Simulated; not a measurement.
# Al(100) / 4 layers LiH / Al(100) under bias

How does Al(100) / 4 layers LiH / Al(100) conduct as the bias rises, and where does the voltage fall?

Program: an electronic-structure code. Level of theory: plane-wave DFT, PBE+D3(BJ), PAW files; relaxation of a short slab with its lowest layers held, in the first sound run; inputs show where later runs differ. Results are calculated unless marked as measured.

### Step 1. The structure

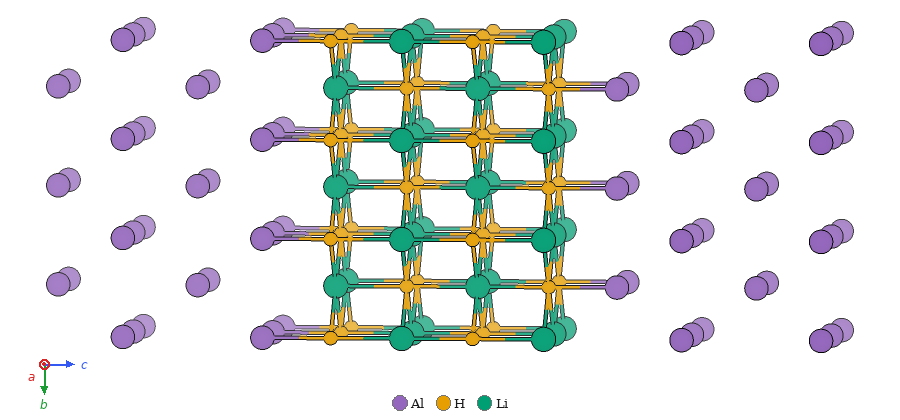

The starting structure, seen from the side, with the c axis across the page (aluminium purple, hydrogen orange, lithium teal). 2×3×1 cells are drawn. Some periodic images of atoms are drawn too.

The cell holds 16 atoms: 8 Al, 4 H and 4 Li. Cell: a = 2.862 Å, b = 2.862 Å, c = 37.284 Å, α = 90.0°, β = 90.0°, γ = 90.0°. It derives from LiH and Al. Vacuum lies along c.

### Step 2. Relaxation of a short slab

The distances at the junction aren't known in advance. A short slab of four layers a side finds them cheaply; its lowest layers are held. D3(BJ) dispersion is added in case the barrier binds weakly; it also acts between the metal's atoms, where it tends to overbind.

Input file input.yaml:

```yaml
crystal:
  lattice:
    - [2.862347037, 0.0, 0.0]
    - [0.0, 2.862347037, 0.0]
    - [0.0, 0.0, 37.2837567468]
  atoms:
    - { symbol: Al, position: [0.5, 0.5, 0.1609279891] }
    - { symbol: Al, position: [0.0, 0.0, 0.2152139618] }
    - { symbol: Al, position: [0.5, 0.5, 0.2694999345] }
    - { symbol: Al, position: [0.0, 0.0, 0.3237859071] }
    - { symbol: H, position: [0.0, 0.0, 0.3769236189] }
    - { symbol: Li, position: [0.5, 0.5, 0.3769236189] }
    - { symbol: H, position: [0.5, 0.5, 0.4321532081] }
    - { symbol: Li, position: [0.0, 0.0, 0.4321532081] }
    - { symbol: H, position: [0.0, 0.0, 0.4873827973] }
    - { symbol: Li, position: [0.5, 0.5, 0.4873827973] }
    - { symbol: H, position: [0.5, 0.5, 0.5426123866] }
    - { symbol: Li, position: [0.0, 0.0, 0.5426123866] }
    - { symbol: Al, position: [0.5, 0.5, 0.5957500983] }
    - { symbol: Al, position: [0.0, 0.0, 0.650036071] }
    - { symbol: Al, position: [0.5, 0.5, 0.7043220436] }
    - { symbol: Al, position: [0.0, 0.0, 0.7586080163] }
kpoints:
  mp_grid: { grid: [9, 9, 1] }
hamiltonian:
  xc: pbe
  dispersion: d3bj
scf:
  occupations: { method: fermi_dirac, width: 0.1 }
relax:
  f_tol: 0.03
  max_steps: 80
  constraints: [{ sites: [0, 1] }]
output:
  write_potential: true
  write_density: true
  volumetric_format: npy
```

Run with:

```
$ dft run input.yaml --threads 8 --pin off --max-ram 14336MiB --backend cpu --events-out ev --progress --plain --runs-dir out
```

Numbers of over 12 decimals in the logs are rounded to 6 here.

The program printed:

```text
Warning: crystal.symmetry: narrowed to the stabiliser of the relax constraints — unitary ops 16 → 8; lowered at sites 0, 1, 14, 15 (the operations that carried what is held of a site onto what its image site leaves free; the constrained walk keeps no symmetry that its constraints do not admit)
Engine: dft, aarch64-unknown-linux-gnu
Pseudopotentials: kind: paw
Pseudopotential: Al, paw, valence charge 3, recommended cutoff 420 eV (normal), Al.paw
Pseudopotential: H, paw, valence charge 1, recommended cutoff 420 eV (normal), H.paw
Pseudopotential: Li, paw, valence charge 3, recommended cutoff 420 eV (normal), Li.paw
Functional definition: PBE
  parameter kappa = 0.804
  parameter beta = 0.066725
  exchange = pbe_x(kappa = kappa, mu = beta*pi^2/3)
  correlation = pbe_c(beta = beta)
Crystal: 16 atoms, lattice volume = 305.467 Å³
Basis set: ecut = 420 eV, 5977 PW (Γ), exchange–correlation on 40×40×500 points (8 copies of the dense FFT grid, shifted against one another)
Bands: 36, of which v1, the nominal top of the filled ones, is band 20 counted from 1 (19 counted from 0)
Symmetry: 8 space group operations
k-points: 15 of 81
Non-local potential: Al, projectors of the file, l = 0: 2, l = 1: 2, l = 2: 1
Non-local potential: H, projectors of the file, l = 0: 2, l = 1: 1
Non-local potential: Li, projectors of the file, l = 0: 3, l = 1: 2, l = 2: 1
PAW form: soft (Blöchl's): semilocal exchange-correlation on the pseudo side does not see the compensation charge
PAW one-centre angular grid: Al, 110 points (default); XC on 64 Gauss nodes
PAW one-centre angular grid: H, 110 points (default); XC on 64 Gauss nodes
PAW one-centre angular grid: Li, 110 points (default); XC on 64 Gauss nodes
Initial density: superposition of atomic densities (neutral atoms: chi_scale 0, normalization atom), corrected by the library's trained network
Initial wavefunctions: pseudopotential atomic-orbital guess
Functional: x = pbe(κ = 0.804, μ = 0.219515), c = pbe(β = 0.066725)
SCF iter   1: F=—  HF=-5186.951255 eV  |F-HF|=—  |Δ(HF+E_count)|=         —  Δρ=1.84e-3  dr2=2.14e-1  ethr=1.77e-3  ⟨swp⟩=11.7  Hψ=3625  notcnv=0  defer=15
preconditioner: auto → LDOS  [metal: Δε(μ)=0.030 eV  Ē_g=7.621 eV  σ=0.100 eV  W_gap=0.07  n_scr=22 (ndim 8)  ℏωp=12.0 eV  f_vac=0.285  D(μ)=5.42/eV (n_scr^D=20)  β→1.0]
SCF iter   2: F=—  HF=-5186.947080 eV  |F-HF|=—  |Δ(HF+E_count)|=   4.18e-3  Δρ=5.32e-4  dr2=2.83e-3  ethr=5.35e-4  ⟨swp⟩=1.5  Hψ=681  notcnv=0  defer=33
SCF iter   3: F=—  HF=-5186.947672 eV  |F-HF|=—  |Δ(HF+E_count)|=   5.93e-4  Δρ=1.90e-4  dr2=7.57e-4  ethr=7.07e-6  ⟨swp⟩=2.5  Hψ=752  notcnv=0  defer=33
SCF iter   4: F=—  HF=-5186.947576 eV  |F-HF|=—  |Δ(HF+E_count)|=   9.62e-5  Δρ=6.41e-5  dr2=5.96e-5  ethr=1.89e-6  ⟨swp⟩=2.1  Hψ=571  notcnv=0  defer=33
iter 5 did not close the SCF: its close was put off for the readings that it lacked (scf_convergence_deferred on its scf_iter line)
SCF iter   5: F=-5186.947571 eV  HF=-5186.947572 eV  |F-HF|=8.81e-7  |Δ(HF+E_count)|=   4.41e-6  Δρ=1.63e-5  dr2=1.94e-6  ethr=1.49e-7  ⟨swp⟩=2.2  Hψ=687  notcnv=0  defer=33
SCF iter   6: F=-5186.947572 eV  HF=-5186.947572 eV  |F-HF|=1.16e-8  |Δ(HF+E_count)|=   2.71e-7  Δρ=3.39e-6  dr2=1.19e-7  ethr=4.84e-9  ⟨swp⟩=8.9  Hψ=3575  notcnv=0
SCF 1 converged in 6 iterations: F = -5186.947572 eV  dr2 = 1.19e-7
  greatest PAW one-centre occupation: 1.000 electrons in one spin orbital (limit 2), on the Li atom at site 11 (counted from 0), in its partial waves of l = 0
relax step   1: F+E_penalty+E_count = -5186.94757209 eV  Δ(F+E_penalty+E_count) = +0.000e0 eV  max|allowed force component| = 2.725e-1 eV/Å  Δτ_max = 0.0000 Å  (6 SCF iters, dr2 threshold 2.25e-5 eV, accepted)
Initial density: handed on by an earlier stage of this run
Initial wavefunctions: those handed on with the density
iter 1 solved again at ethr=1.07e-3 eV; its pass at ethr=3.10e-3 eV (dr2=4.29e-1 eV) is discarded
SCF iter   1: F=—  HF=-5187.071325 eV  |F-HF|=—  |Δ(HF+E_count)|=         —  Δρ=6.04e-3  dr2=3.57e-1  ethr=1.07e-3  ⟨swp⟩=1.3  Hψ=2195  notcnv=0  defer=55
preconditioner: auto → LDOS  [metal: Δε(μ)=0.068 eV  Ē_g=7.593 eV  σ=0.100 eV  W_gap=0.17  n_scr=22 (ndim 8)  ℏωp=12.0 eV  f_vac=0.281  D(μ)=5.46/eV (n_scr^D=20)  β→1.0]
SCF iter   2: F=—  HF=-5187.021609 eV  |F-HF|=—  |Δ(HF+E_count)|=   4.97e-2  Δρ=1.34e-3  dr2=2.58e-2  ethr=8.92e-4  ⟨swp⟩=2.3  Hψ=719  notcnv=0  defer=55
SCF iter   3: F=—  HF=-5187.019415 eV  |F-HF|=—  |Δ(HF+E_count)|=   2.19e-3  Δρ=3.99e-4  dr2=1.60e-3  ethr=6.44e-5  ⟨swp⟩=2.3  Hψ=800  notcnv=0  defer=59
SCF iter   4: F=—  HF=-5187.019566 eV  |F-HF|=—  |Δ(HF+E_count)|=   1.51e-4  Δρ=1.01e-4  dr2=1.88e-4  ethr=3.99e-6  ⟨swp⟩=2.2  Hψ=766  notcnv=0  defer=64
SCF iter   5: F=—  HF=-5187.019556 eV  |F-HF|=—  |Δ(HF+E_count)|=   9.57e-6  Δρ=3.06e-5  dr2=1.97e-5  ethr=4.71e-7  ⟨swp⟩=1.9  Hψ=629  notcnv=0  defer=64
SCF iter   6: F=-5187.019556 eV  HF=-5187.019557 eV  |F-HF|=1.14e-6  |Δ(HF+E_count)|=   6.40e-7  Δρ=9.59e-6  dr2=1.52e-6  ethr=1.16e-8  ⟨swp⟩=11.1  Hψ=3670  notcnv=0
SCF 2 converged in 6 iterations: F = -5187.019556 eV  dr2 = 1.52e-6
  Residual-converged pass: ⟨swp⟩=1.0  Hψ=600  notcnv=0  max |occ|·‖R‖ = 7.1e-9 eV (tolerance 1.0e-8 eV)  dr2=1.52e-6  dr2_onsite=4.95e-9  max |Δocc| = 4.3e-11
  greatest PAW one-centre occupation: 1.000 electrons in one spin orbital (limit 2), on the Li atom at site 7 (counted from 0), in its partial waves of l = 0
relax step   2: F+E_penalty+E_count = -5187.01955599 eV  Δ(F+E_penalty+E_count) = -7.198e-2 eV  max|allowed force component| = 1.770e-1 eV/Å  Δτ_max = 0.1544 Å  (6 SCF iters, dr2 threshold 4.64e-6 eV, accepted)
iter 1 solved again at ethr=7.95e-4 eV; its pass at ethr=3.10e-3 eV (dr2=3.18e-1 eV) is discarded
SCF iter   1: F=—  HF=-5187.082968 eV  |F-HF|=—  |Δ(HF+E_count)|=         —  Δρ=4.89e-3  dr2=2.99e-1  ethr=7.95e-4  ⟨swp⟩=1.1  Hψ=2177  notcnv=0  defer=64
preconditioner: auto → LDOS  [metal: Δε(μ)=0.059 eV  Ē_g=7.577 eV  σ=0.100 eV  W_gap=0.14  n_scr=22 (ndim 8)  ℏωp=12.0 eV  f_vac=0.279  D(μ)=5.18/eV (n_scr^D=20)  β→1.0]
SCF iter   2: F=—  HF=-5187.040012 eV  |F-HF|=—  |Δ(HF+E_count)|=   4.30e-2  Δρ=1.18e-3  dr2=1.80e-2  ethr=7.48e-4  ⟨swp⟩=2.6  Hψ=733  notcnv=0  defer=64
SCF iter   3: F=—  HF=-5187.038062 eV  |F-HF|=—  |Δ(HF+E_count)|=   1.95e-3  Δρ=4.35e-4  dr2=2.58e-3  ethr=4.50e-5  ⟨swp⟩=2.4  Hψ=941  notcnv=0  defer=57
SCF iter   4: F=—  HF=-5187.037502 eV  |F-HF|=—  |Δ(HF+E_count)|=   5.60e-4  Δρ=1.41e-4  dr2=2.33e-4  ethr=6.46e-6  ⟨swp⟩=2.0  Hψ=591  notcnv=0  defer=57
SCF iter   5: F=—  HF=-5187.037890 eV  |F-HF|=—  |Δ(HF+E_count)|=   3.89e-4  Δρ=4.04e-5  dr2=2.34e-5  ethr=5.84e-7  ⟨swp⟩=2.1  Hψ=662  notcnv=0  defer=57
SCF iter   6: F=-5187.037889 eV  HF=-5187.037890 eV  |F-HF|=1.05e-6  |Δ(HF+E_count)|=   1.57e-7  Δρ=1.04e-5  dr2=1.48e-6  ethr=4.90e-9  ⟨swp⟩=9.9  Hψ=3605  notcnv=0
SCF 3 converged in 6 iterations: F = -5187.037889 eV  dr2 = 1.48e-6
relax step   3: F+E_penalty+E_count = -5187.03788915 eV  Δ(F+E_penalty+E_count) = -1.833e-2 eV  max|allowed force component| = 1.155e-1 eV/Å  Δτ_max = 0.1117 Å  (6 SCF iters, dr2 threshold 1.96e-6 eV, accepted)
[...]
relax step   4: F+E_penalty+E_count = -5187.04595971 eV  Δ(F+E_penalty+E_count) = -8.071e-3 eV  max|allowed force component| = 2.402e-2 eV/Å  Δτ_max = 0.0880 Å  (5 SCF iters, dr2 threshold 5.63e-6 eV, accepted)
[...]
relax step   5: F+E_penalty+E_count = -5187.04596258 eV  Δ(F+E_penalty+E_count) = -2.871e-6 eV  max|allowed force component| = 2.421e-2 eV/Å  Δτ_max = 0.0000 Å  (3 SCF iters, accepted)
[...]
relax step   6: F+E_penalty+E_count = -5187.04943981 eV  Δ(F+E_penalty+E_count) = -3.477e-3 eV  max|allowed force component| = 1.795e-2 eV/Å  Δτ_max = 0.1177 Å  (7 SCF iters, accepted)
[...]
relax step   7: F+E_penalty+E_count = -5187.05106578 eV  Δ(F+E_penalty+E_count) = -1.626e-3 eV  max|allowed force component| = 2.408e-2 eV/Å  Δτ_max = 0.1036 Å  (6 SCF iters, accepted)
[...]
relax step   8: F+E_penalty+E_count = -5187.04812083 eV  Δ(F+E_penalty+E_count) = +2.945e-3 eV  max|allowed force component| = 1.287e-1 eV/Å  Δτ_max = 0.1355 Å  (7 SCF iters, rejected (line search))
iter 1 solved again at ethr=6.70e-4 eV; its pass at ethr=3.10e-3 eV (dr2=2.68e-1 eV) is discarded
SCF iter   1: F=—  HF=-5187.057196 eV  |F-HF|=—  |Δ(HF+E_count)|=         —  Δρ=2.25e-3  dr2=2.30e-1  ethr=6.70e-4  ⟨swp⟩=1.0  Hψ=2128  notcnv=0  defer=58
preconditioner: auto → LDOS  [metal: Δε(μ)=0.051 eV  Ē_g=7.516 eV  σ=0.100 eV  W_gap=0.13  n_scr=22 (ndim 8)  ℏωp=12.0 eV  f_vac=0.270  D(μ)=5.08/eV (n_scr^D=20)  β→1.0]
SCF iter   2: F=—  HF=-5187.052168 eV  |F-HF|=—  |Δ(HF+E_count)|=   5.03e-3  Δρ=4.62e-4  dr2=7.17e-3  ethr=5.74e-4  ⟨swp⟩=1.3  Hψ=479  notcnv=0  defer=58
SCF iter   3: F=—  HF=-5187.051519 eV  |F-HF|=—  |Δ(HF+E_count)|=   6.49e-4  Δρ=1.10e-4  dr2=1.73e-4  ethr=1.79e-5  ⟨swp⟩=2.0  Hψ=678  notcnv=0  defer=58
SCF iter   4: F=—  HF=-5187.051504 eV  |F-HF|=—  |Δ(HF+E_count)|=   1.47e-5  Δρ=3.63e-5  dr2=3.33e-5  ethr=4.32e-7  ⟨swp⟩=2.1  Hψ=702  notcnv=0  defer=58
SCF iter   5: F=—  HF=-5187.051790 eV  |F-HF|=—  |Δ(HF+E_count)|=   2.86e-4  Δρ=6.92e-6  dr2=2.84e-7  ethr=8.33e-8  ⟨swp⟩=2.6  Hψ=803  notcnv=0  defer=59
SCF iter   6: F=-5187.051791 eV  HF=-5187.051791 eV  |F-HF|=1.57e-8  |Δ(HF+E_count)|=   1.87e-7  Δρ=1.85e-6  dr2=3.26e-8  ethr=2.50e-10  ⟨swp⟩=10.0  Hψ=3044  notcnv=0
SCF 9 converged in 6 iterations: F = -5187.051791 eV  dr2 = 3.26e-8
relax step   9: F+E_penalty+E_count = -5187.05179057 eV  Δ(F+E_penalty+E_count) = -7.248e-4 eV  max|allowed force component| = 8.736e-3 eV/Å  Δτ_max = 0.0508 Å  (6 SCF iters, accepted)
NSCF: frozen V_eff on 15 k-points
the band table was solved once a step of the walk had ended and its energy, with any forces and stress, was formed, with the checks that follow a solve (3849 applications of the Hamiltonian). They found nothing against the state; the energy, forces and stress were not computed again (output.eigenvalues in the input reference)
WARN: The output density's exchange-correlation potential varies sharply where the density is thin. Do not read a vacuum level from v_tot or v_xc, or from such a field of the output density. On a cell that repeats whose density bears no net charge and no dipole along the vacuum's axis use v_es (v_loc + v_h of the components); under efield.dipole_correction with no amplitude use v_es + v_field, which holds any externa [...]
SCF converged after 6 iterations
Free energy (F): -5187.051791 eV
Harris-Foulkes:  -5187.051791 eV  (|F-HF|=1.57e-8)
Internal energy: -5186.896445 eV  (E = F + TS)
E sigma→0 (E₀):  -5186.974118 eV
Entropy (-TS):   -0.155346 eV (-9.709 meV/atom)
Fermi energy:    2.511861 eV
--- Per-component energies (eV) ---
  E_band       = -401.271929
  E_kinetic    = 316.128123
  E_local      = -15291.483515  (includes V_loc(G=0)·N_el)
  E_nonlocal   = -43.687130
  E_hartree    = 7514.445533
  E_xc         = -393.296059
  E_vxc        = -328.821595  (∫ρ·V_xc dr)
  E_paw        = -3824.297524  (= ΣΔE_a)
  E_vpaw       = -82.305908  (= ΣTr[D̂ρ^β])
  E_aug_tail   = -0.004397  (compensation charges beyond the density's cutoff)
  E_ewald      = 6538.788612
  E_disp       = -3.490088  (pairwise vdW)
  E_smearing   = -0.155346  (= −TS)
  E_closure    = -0.000000  (closes the sum)
  Σ components = -5187.051791   (vs F -5187.051791, Δ=0.00e0)
--- Forces (eV/Å), atoms counted from 1 ---
  atom   1  Al    -0.00000000    -0.00000000    -0.09349176
  atom   2  Al     0.00000000     0.00000000     0.08855169
  atom   3  Al     0.00000000     0.00000000     0.00196604
  atom   4  Al     0.00000000    -0.00000000     0.00160925
  atom   5  H      0.00000000     0.00000000     0.00703654
  atom   6  Li    -0.00000000     0.00000000    -0.00600328
  atom   7  H      0.00000000    -0.00000000     0.00873618
  atom   8  Li    -0.00000000    -0.00000000    -0.00389596
  atom   9  H      0.00000000     0.00000000     0.00202338
  atom  10  Li    -0.00000000     0.00000000    -0.00461940
  atom  11  H      0.00000000     0.00000000     0.00219905
  atom  12  Li     0.00000000     0.00000000     0.00021090
  atom  13  Al    -0.00000000     0.00000000    -0.00313833
  atom  14  Al     0.00000000     0.00000000     0.00111812
  atom  15  Al    -0.00000000     0.00000000    -0.00012883
  atom  16  Al    -0.00000000     0.00000000    -0.00214417
  max |Σ_I F_I| component: 2.94e-5 eV/Å
--- Band table (eV; the first three rows and the last of 15) ---
  k-point 0: bands = [... 16 lower, 0.8270, 1.4578, 3.8348, 4.3375, 5.8772, 6.5107, 6.8317, 7.9536, ... 12 higher]
  k-point 1: bands = [... 16 lower, 1.0151, 1.5608, 4.0373, 4.4917, 5.4724, 5.5309, 6.0325, 6.5650, ... 12 higher]
  k-point 2: bands = [... 16 lower, 1.5657, 1.8546, 2.4646, 2.5256, 3.6130, 3.6649, 4.6810, 4.9993, ... 12 higher]
  k-point 14: bands = [... 16 lower, 1.5699, 1.6284, 2.0663, 2.0795, 2.8147, 2.8605, 3.0120, 3.0428, ... 12 higher]
--- Relaxed structure (9 steps of the walk, 8 accepted, 0 SCFs on fresh bases) ---
  F+E_penalty+E_count = -5187.05179057 eV   max|allowed force component| = 8.736e-3 eV/Å
  atoms:
    - { symbol: Al, position: [0.5, 0.5, 0.160928] }
    - { symbol: Al, position: [0.0, 0.0, 0.215214] }
    - { symbol: Al, position: [0.5, 0.5, 0.271327] }
    - { symbol: Al, position: [7.503569053874918e-18, 0.0, 0.326751] }
    - { symbol: H, position: [2.4600626163758706e-17, 0.0, 0.386644] }
    - { symbol: Li, position: [0.5, 0.5, 0.386128] }
    - { symbol: H, position: [0.5, 0.5, 0.438933] }
    - { symbol: Li, position: [1.8667991922873298e-17, 0, 0.439530] }
    - { symbol: H, position: [1.0351485271748583e-17, 0.0, 0.491473] }
    - { symbol: Li, position: [0.5, 0.5, 0.491267] }
    - { symbol: H, position: [0.5, 0.5, 0.543691] }
    - { symbol: Li, position: [5.269629968520773e-18, 0.0, 0.544695] }
    - { symbol: Al, position: [0.5, 0.5, 0.604634] }
    - { symbol: Al, position: [2.622346028517359e-17, 0.0, 0.660398] }
    - { symbol: Al, position: [0.5, 0.5, 0.717094] }
    - { symbol: Al, position: [3.510904423129711e-17, 0.0, 0.772481] }
```

Wall time 17 s (8 threads of Arm Neoverse V1, shared host); peak memory 0.82 GiB.

The steps of the relaxation:

```
step  energy less that of the first step (eV)  largest force component (eV/Å)
   1                                   0.0000                          0.2725
   2                                  -0.0720                          0.1770
   3                                  -0.0903                          0.1155
   4                                  -0.0984                          0.0240
   5                                  -0.0984                          0.0242
   6                                  -0.1019                          0.0179
   7                                  -0.1035                          0.0241
   8                                  -0.1005                          0.1287
   9                                  -0.1042                          0.0087
```

Relaxation step 8 was tried and not accepted.

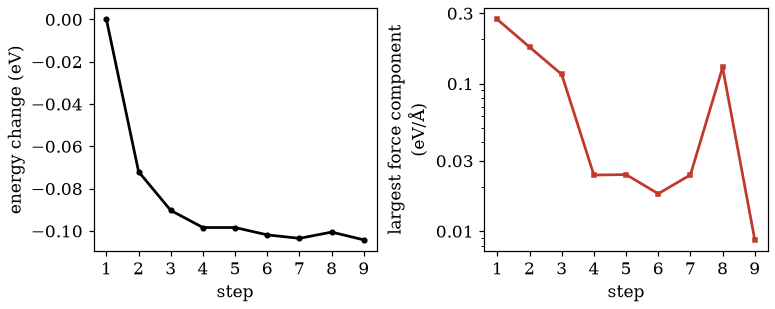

Energy and largest force along the relaxation.

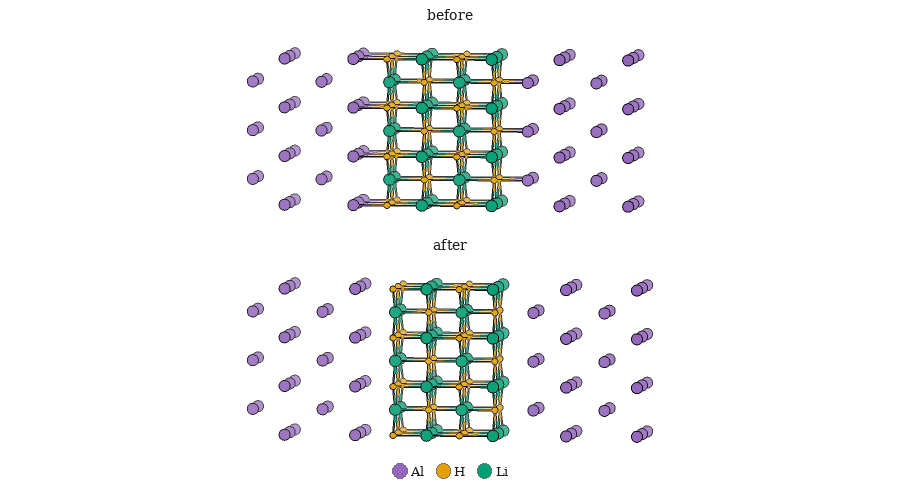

Before and after, at one scale.

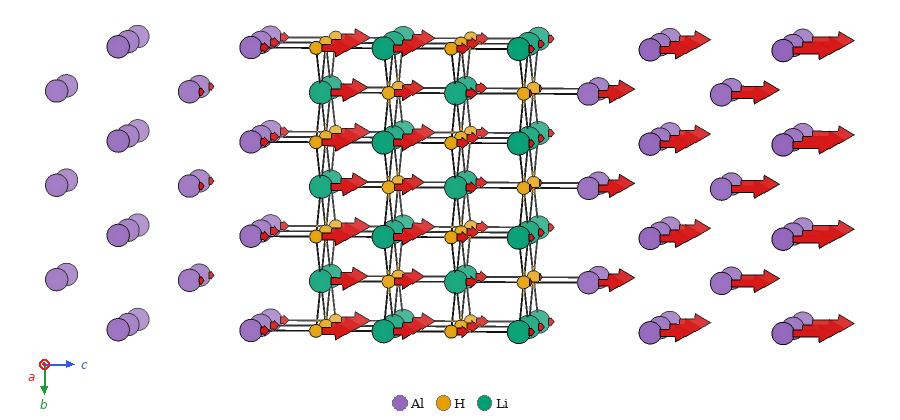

Displacements in the relaxation, exaggerated; the longest in the cell stands for 0.52 Å. 2×3×1 cells are drawn. Some periodic images of atoms are drawn too.

The atoms that moved most (Å):

```
atom     dx     dy     dz  length
Al16  0.000  0.000  0.517   0.517
Al15  0.000  0.000  0.476   0.476
Al14  0.000  0.000  0.386   0.386
  H5  0.000  0.000  0.362   0.362
 Li6  0.000  0.000  0.343   0.343
Al13  0.000  0.000  0.331   0.331
 Li8  0.000  0.000  0.275   0.275
  H7  0.000  0.000  0.253   0.253
```

Numbers from this step:

```
free energy             : -5187.0518 eV
energy at zero smearing : -5186.9741 eV
Fermi energy            : 2.512 eV
```

The largest force component on a free atom ends at 0.0087 eV/Å, under the tolerance of 0.03, after 9 steps.

[end of part 1 of 2]

[Logs are printed without paths, hosts, clocks, repeated set-up lines and the standing remarks that a program may print on its own settings, such as how far it seeks lower states.]

[Hosts, paths, dates, database ids (printed as entryN), source tags and the programs' standing remarks are cut or masked in the printed files.]
